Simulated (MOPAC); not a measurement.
# SiHSBr (SMILES S[Si]Br): MNDO

Aim: the adiabatic ionisation energy of SiHSBr at MNDO, from 2 runs. 

Program for the calculation: MOPAC 23.2.5.

6 further runs of the same task are left out: 1 that didn't finish, 5 set aside as unsound or not needed.

## (1) The system as given

The species is SiHSBr (4 atoms), meant as a singlet with charge 0. SMILES: `S[Si]Br`. All atoms were displaced at random from a relaxed shape. The run starts from this shape.

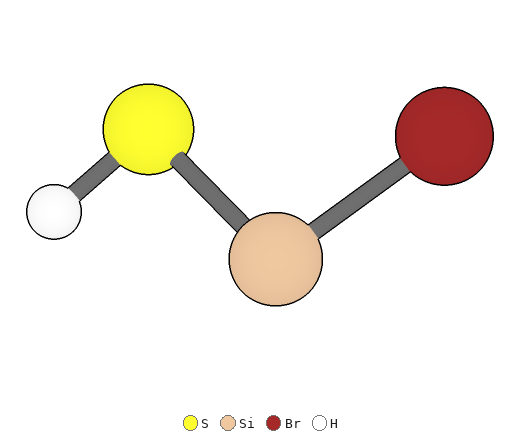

Viewed from a chosen angle; sulfur yellow, silicon light orange, bromine red, hydrogen white.

## (2) A geometry optimisation at MNDO

input.mop reads:

```
CYCLES=300 GNORM=0.05 BONDS EF GRADIENTS DISP MNDO AUX(PRECISION=9) THREADS=1

S[Si]Br
S -0.097557 1 0.972837 1 -0.584376 1
Si -0.282644 1 -0.900371 1 0.424370 1
Br 1.854513 1 -1.098234 1 1.056690 1
H -1.403000 1 0.976987 1 -0.912110 1
```

Run with:

```sh
$ mopac input.mop
```

input.out, shortened:

```text
MOPAC v23.2.5
MNDO CALCULATION RESULTS
[...]
 *  GNORM      - EXIT WHEN GRADIENT NORM DROPS BELOW 0.050
[...]
           Empirical Formula: H S Si Br  =     4 atoms
      MOLECULAR POINT GROUP   :   Cs
[...]
 CYCLE:     1 TIME:   0.000 TIME LEFT:  2.00D  GRAD.:    79.581 HEAT:  35.25515
[...]
 CYCLE:    19 TIME:   0.008 TIME LEFT:  2.00D  GRAD.:     0.018 HEAT:  29.41624
[...]
     SCF FIELD WAS ACHIEVED
[...]
                              SUM =         29.41624 KCAL/MOL = FINAL HEAT OF FORMATION
          TOTAL ENERGY            =       -677.16225 EV
          ELECTRONIC ENERGY       =      -1253.87443 EV
          CORE-CORE REPULSION     =        576.71219 EV
          COSMO AREA              =        119.78 SQUARE ANGSTROMS
          COSMO VOLUME            =        111.80 CUBIC ANGSTROMS
          GRADIENT NORM           =          0.01829          =       0.00915 PER ATOM
          IONIZATION POTENTIAL    =          8.985117 EV
          HOMO LUMO ENERGIES (EV) =         -8.985 -1.049
          NO. OF FILLED LEVELS    =          9
          MOLECULAR WEIGHT        =        141.0574         POINT GROUP:  Cs
[...]
                             CARTESIAN COORDINATES
   1    S       -0.182682994     0.921524178    -0.579379517
   2   Si       -0.221398286    -0.849059985     0.413165693
   3   Br        1.866581695    -1.123874562     1.073874406
   4    H       -1.353655139     1.223826971    -1.034151431
           Empirical Formula: H S Si Br  =     4 atoms
      MOLECULAR POINT GROUP   :   Cs
[...]
              NET ATOMIC CHARGES AND DIPOLE CONTRIBUTIONS
  ATOM NO.   TYPE          CHARGE      No. of ELECS.   s-Pop       p-Pop
    1          S          -0.480196        6.4802     1.82808     4.65212
    2         Si           0.961115        3.0389     1.79961     1.23928
    3         Br          -0.526629        7.5266     1.99407     5.53256
    4          H           0.045711        0.9543     0.95429
 DIPOLE           X         Y         Z       TOTAL
 POINT-CHG.    -5.619    -2.934     0.300     6.346
 HYBRID         0.931     1.741    -0.760     2.116
 SUM           -4.688    -1.193    -0.460     4.859
[...]
 * JOB ENDED NORMALLY *
[...]
```

Wall time 0.08 s (1 thread of AMD EPYC 7R43 (Zen 3), shared host).

Steps, from the record of the run:

```
step  energy from the first frame kept (eV)  largest force (eV/Å)
   0                                 0.0000                2.6017
   1                                -0.1483                1.2592
   2                                -0.1938                0.5175
   3                                -0.2159                0.6219
   4                                -0.2366                0.4734
   5                                -0.2501                0.1624
   6                                -0.2516                0.0664
   7                                -0.2518                0.0327
   8                                -0.2519                0.0419
   9                                -0.2528                0.1107
  10                                -0.2530                0.0452
  11                                -0.2531                0.0318
  12                                -0.2531                0.0128
  13                                -0.2531                0.0075
  14                                -0.2531                0.0146
  15                                -0.2532                0.0215
  16                                -0.2532                0.0139
  17                                -0.2532                0.0091
  18                                -0.2532                0.0006
```

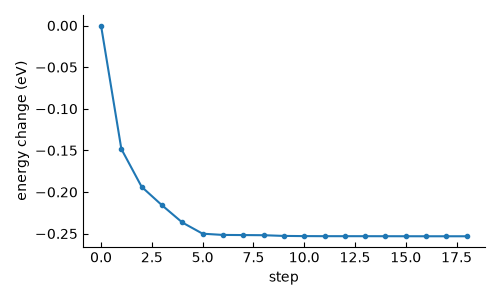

Energy along the run.

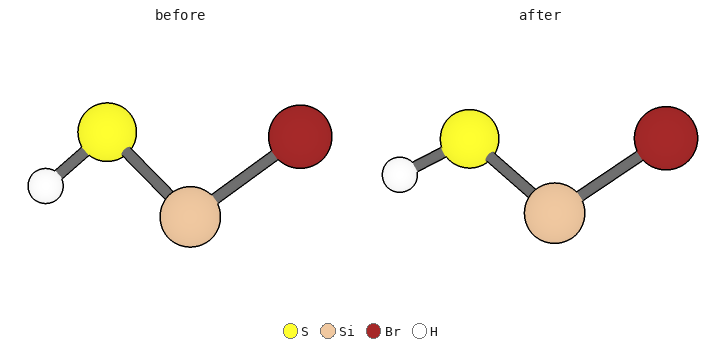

Before and after, at one scale.

After the run. Bond lengths: S1–Si2 2.030 Å, Si2–Br3 2.207 Å, S1–H4 1.292 Å. Angles: S1–Si2–Br3 103.7°, Si2–S1–H4 111.0°.

## (3) The doublet cation: a structure relaxation at MNDO

run.mop reads:

```
GNORM=0.05 CYCLES=300 DISP CHARGE=1 MNDO AUX(PRECISION=6) THREADS=1


S     -0.182683 1     0.921524 1    -0.579380 1
Si    -0.221398 1    -0.849060 1     0.413166 1
Br     1.866582 1    -1.123875 1     1.073874 1
H     -1.353655 1     1.223827 1    -1.034151 1
```

Run with:

```sh
$ mopac run.mop
```

run.out:

```text
MOPAC v23.2.5
MNDO CALCULATION RESULTS

 *  MNDO       - The MNDO Hamiltonian to be used
 *
 *
 *
 *                 CHARGE ON SYSTEM = +1
 *
 *
 *
 *  THREADS=1  - MULTI-THREADING NOT USED
 *  CYCLES=    - DO A MAXIMUM OF 300 STEPS
 *  GNORM      - EXIT WHEN GRADIENT NORM DROPS BELOW 0.050
 *  AUX        - OUTPUT AUXILIARY INFORMATION
 *  DISP       - PRINT DISPERSION AND HYDROGEN BOND ENERGIES
GNORM=0.05 CYCLES=300 DISP CHARGE=1 MNDO AUX(PRECISION=6) THREADS=1

   ATOM   CHEMICAL          X               Y               Z
  NUMBER   SYMBOL      (ANGSTROMS)     (ANGSTROMS)     (ANGSTROMS)

     1       S         -0.18268300  *   0.92152400  *  -0.57938000  *
     2      Si         -0.22139800  *  -0.84906000  *   0.41316600  *
     3      Br          1.86658200  *  -1.12387500  *   1.07387400  *
     4       H         -1.35365500  *   1.22382700  *  -1.03415100  *

          CARTESIAN COORDINATES

    NO.       ATOM           X           Y           Z

     1         S         -0.1827      0.9215     -0.5794
     2        Si         -0.2214     -0.8491      0.4132
     3        Br          1.8666     -1.1239      1.0739
     4         H         -1.3537      1.2238     -1.0342

           Empirical Formula: H S Si Br  =     4 atoms

      MOLECULAR POINT GROUP   :   Cs

          UHF CALCULATION, NO. OF ALPHA ELECTRONS =    9
                           NO. OF BETA  ELECTRONS =    8

          Geometry optimization using EF

          DIAGONAL MATRIX USED AS START HESSIAN

 CYCLE:     1 TIME:   0.000 TIME LEFT:  2.00D  GRAD.:    44.279 HEAT:  230.2351
 CYCLE:     2 TIME:   0.008 TIME LEFT:  2.00D  GRAD.:    31.595 HEAT:  228.7934
 CYCLE:     3 TIME:   0.000 TIME LEFT:  2.00D  GRAD.:    32.852 HEAT:  228.0485
 CYCLE:     4 TIME:   0.000 TIME LEFT:  2.00D  GRAD.:    19.411 HEAT:  227.4571
 CYCLE:     5 TIME:   0.000 TIME LEFT:  2.00D  GRAD.:    15.297 HEAT:  226.2135
 CYCLE:     6 TIME:   0.008 TIME LEFT:  2.00D  GRAD.:    13.007 HEAT:  225.6543
 CYCLE:     7 TIME:   0.000 TIME LEFT:  2.00D  GRAD.:    10.007 HEAT:  225.4124
 CYCLE:     8 TIME:   0.000 TIME LEFT:  2.00D  GRAD.:    10.821 HEAT:  225.2258
 CYCLE:     9 TIME:   0.008 TIME LEFT:  2.00D  GRAD.:    14.014 HEAT:  224.9242
 CYCLE:    10 TIME:   0.000 TIME LEFT:  2.00D  GRAD.:    23.164 HEAT:  224.6517
 CYCLE:    11 TIME:   0.000 TIME LEFT:  2.00D  GRAD.:     8.031 HEAT:  224.3979
 CYCLE:    12 TIME:   0.008 TIME LEFT:  2.00D  GRAD.:     2.575 HEAT:  224.3207
 CYCLE:    13 TIME:   0.000 TIME LEFT:  2.00D  GRAD.:     1.491 HEAT:  224.3058
 CYCLE:    14 TIME:   0.000 TIME LEFT:  2.00D  GRAD.:     0.664 HEAT:  224.3045
 CYCLE:    15 TIME:   0.000 TIME LEFT:  2.00D  GRAD.:     0.330 HEAT:  224.3042
 CYCLE:    16 TIME:   0.008 TIME LEFT:  2.00D  GRAD.:     0.318 HEAT:  224.3040
 CYCLE:    17 TIME:   0.000 TIME LEFT:  2.00D  GRAD.:     0.336 HEAT:  224.3040
 CYCLE:    18 TIME:   0.000 TIME LEFT:  2.00D  GRAD.:     0.313 HEAT:  224.3039
 CYCLE:    19 TIME:   0.008 TIME LEFT:  2.00D  GRAD.:     0.453 HEAT:  224.3034
 CYCLE:    20 TIME:   0.000 TIME LEFT:  2.00D  GRAD.:     0.419 HEAT:  224.3031
 CYCLE:    21 TIME:   0.000 TIME LEFT:  2.00D  GRAD.:     0.105 HEAT:  224.3028
 CYCLE:    22 TIME:   0.000 TIME LEFT:  2.00D  GRAD.:     0.061 HEAT:  224.3028
 CYCLE:    23 TIME:   0.008 TIME LEFT:  2.00D  GRAD.:     0.044 HEAT:  224.3028

     GRADIENT =  0.04401 IS LESS THAN CUTOFF =  0.05000

 -------------------------------------------------------------------------------
 GNORM=0.05 CYCLES=300 DISP CHARGE=1 MNDO AUX(PRECISION=6) THREADS=1

     GEOMETRY OPTIMISED USING EIGENVECTOR FOLLOWING (EF).
     SCF FIELD WAS ACHIEVED

                              MNDO CALCULATION

          FINAL HEAT OF FORMATION =        224.30282 KCAL/MOL =     938.48298 KJ/MOL

          TOTAL ENERGY            =     -15420.84577 KCAL/MOL = ELECTRONIC ENERGY + CORE-CORE REPULSION
          ENERGY OF ATOMS         =      15645.14858 KCAL/MOL
                              SUM =        224.30282 KCAL/MOL
          DISPERSION ENERGY       =          0.00000 KCAL/MOL
                              SUM =        224.30282 KCAL/MOL = FINAL HEAT OF FORMATION

          TOTAL ENERGY            =       -668.71116 EV
          ELECTRONIC ENERGY       =      -1232.87779 EV
          CORE-CORE REPULSION     =        564.16663 EV
          COSMO AREA              =        119.54 SQUARE ANGSTROMS
          COSMO VOLUME            =        109.61 CUBIC ANGSTROMS

          GRADIENT NORM           =          0.04401          =       0.02200 PER ATOM
          IONIZATION POTENTIAL    =         15.355522 EV
          ALPHA SOMO LUMO (EV)    =        -15.356 -7.533
          BETA  SOMO LUMO (EV)    =        -16.286 -7.823
          NO. OF ALPHA ELECTRONS  =          9
          NO. OF BETA  ELECTRONS  =          8
          MOLECULAR WEIGHT        =        141.0574         POINT GROUP:  Cs

          MOLECULAR DIMENSIONS (Angstroms)

            Atom       Atom       Distance
            H     4   Br     3     4.79877
           Si     2    S     1     1.17585
            H     4    S     1     0.00050

          SCF CALCULATIONS        =         24

          WALL-CLOCK TIME         =      0.062 SECONDS
          COMPUTATION TIME        =      0.040 SECONDS

   ATOM   CHEMICAL          X               Y               Z
  NUMBER   SYMBOL      (ANGSTROMS)     (ANGSTROMS)     (ANGSTROMS)

     1       S         -0.40632395  *   1.01543529  *  -0.67515324  *
     2      Si          0.03432995  *  -0.63922755  *   0.34160333  *
     3      Br          1.89073440  *  -1.29054373  *   1.17641667  *
     4       H         -1.65731369  *   1.07050401  *  -1.02925469  *

                             CARTESIAN COORDINATES

   1    S       -0.406323955     1.015435289    -0.675153236
   2   Si        0.034329953    -0.639227550     0.341603332
   3   Br        1.890734399    -1.290543733     1.176416670
   4    H       -1.657313694     1.070504007    -1.029254688

           Empirical Formula: H S Si Br  =     4 atoms

      MOLECULAR POINT GROUP   :   Cs

          ALPHA EIGENVALUES
 -32.02007 -29.72786 -23.32399 -20.37635 -17.99102 -17.63240 -17.56365 -16.37258
 -15.35552  -7.53306  -6.87961  -6.20166  -3.31102

           BETA EIGENVALUES
 -31.43641 -29.23018 -22.74235 -19.82461 -17.46326 -17.33305 -17.23787 -16.28573
  -7.82343  -7.07513  -6.54006  -5.28836  -3.27599

              NET ATOMIC CHARGES AND DIPOLE CONTRIBUTIONS

  ATOM NO.   TYPE          CHARGE      No. of ELECS.   s-Pop       p-Pop
    1          S          -0.192955        6.1930     1.83096     4.36199
    2         Si           1.264576        2.7354     1.48380     1.25163
    3         Br          -0.189533        7.1895     1.99457     5.19496
    4          H           0.117912        0.8821     0.88209
 DIPOLE           X         Y         Z       TOTAL
 POINT-CHG.    -6.752    -0.065    -1.708     6.965
 HYBRID        -0.514     0.089    -0.182     0.553
 SUM           -7.266     0.024    -1.891     7.508

          ATOMIC ORBITAL ELECTRON POPULATIONS

     Atom    s        px        py        pz
    1  S   1.83096   1.25237   1.42273   1.68689
    2 Si   1.48380   0.48794   0.46698   0.29670
    3 Br   1.99457   1.44577   1.89831   1.85088
    4  H   0.88209

                    (SZ)    =    0.500000
                    (S**2)  =    0.767804

          ATOMIC ORBITAL SPIN POPULATIONS

    Atom   Total    s     px     py     pz
         Atomic
    1  S  0.2208 -0.002  0.015  0.175  0.033
    2 Si  0.5502  0.262  0.134  0.149  0.005
    3 Br  0.2413  0.000  0.243 -0.014  0.012
    4  H -0.0124 -0.012

 *                    *
 * JOB ENDED NORMALLY *
 *                    *

 TOTAL JOB TIME:             0.07 SECONDS

 == MOPAC DONE ==
```

It took 0.1 s on 1 thread of AMD EPYC 7R43 (Zen 3), shared host.

Step by step:

```
step  energy from the first frame kept (eV)  largest force (eV/Å)
   0                                 0.0000                1.5452
   1                                -0.0625                0.9520
   2                                -0.0948                0.9141
   3                                -0.1205                0.6682
   4                                -0.1744                0.5161
   5                                -0.1986                0.3300
   6                                -0.2091                0.2296
   7                                -0.2172                0.3310
   8                                -0.2303                0.4626
   9                                -0.2421                0.7124
  10                                -0.2531                0.2619
  11                                -0.2565                0.0858
  12                                -0.2571                0.0456
  13                                -0.2572                0.0209
  14                                -0.2572                0.0086
  15                                -0.2572                0.0092
  16                                -0.2572                0.0100
  17                                -0.2572                0.0082
  18                                -0.2572                0.0135
  19                                -0.2572                0.0124
  20                                -0.2572                0.0027
  21                                -0.2572                0.0019
  22                                -0.2572                0.0014
```

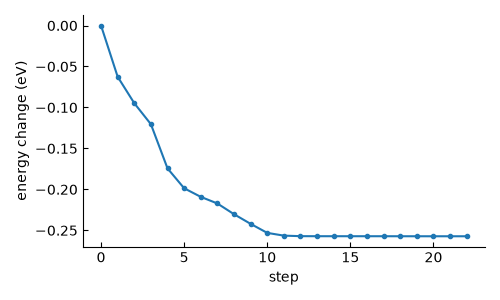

Energy along the run.

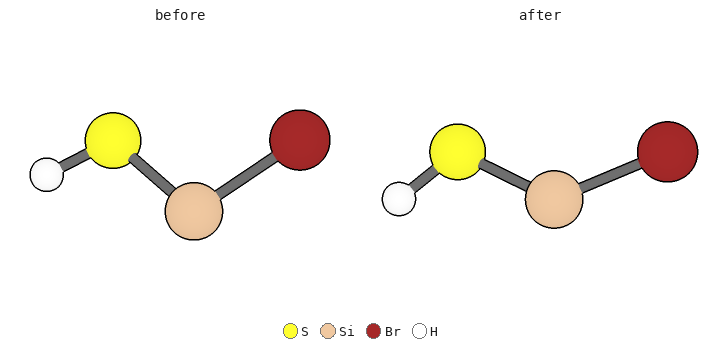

Before and after, at one scale.

After the run. Bond lengths: S1–Si2 1.991 Å, Si2–Br3 2.137 Å, S1–H4 1.301 Å. Angles: S1–Si2–Br3 130.2°, Si2–S1–H4 112.8°.

## (4) Results

At MNDO:

| quantity | value |
| --- | --- |
| run 1, MNDO: total energy at the end | -24.88525 Eh |
| run 1, MNDO: dipole moment | 4.86 D |
| run 1, MNDO: HOMO energy | -8.98 eV |
| run 1, MNDO: LUMO energy | -1.05 eV |
| run 1, MNDO: HOMO–LUMO gap | 7.94 eV |
| run 1, MNDO: heat of formation | 29.4 kcal/mol |
| doublet cation: total energy at the end | -24.57468 Eh |
| doublet cation: HOMO energy (over α and β) | -15.36 eV |
| doublet cation: LUMO energy (over α and β) | -7.82 eV |
| doublet cation: heat of formation | 224.3 kcal/mol |
| doublet cation: ⟨S²⟩ | 0.768 |
| adiabatic ionisation energy (to the doublet cation, no zero-point term) | 8.451 eV |

The adiabatic ionisation energy (to the doublet cation, no zero-point term) is 8.45 eV (195 kcal/mol). The optimisation (run 1, MNDO) took 18 steps and changed the energy by -0.253 eV. The optimisation (doublet cation) took 22 steps and changed the energy by -0.257 eV.
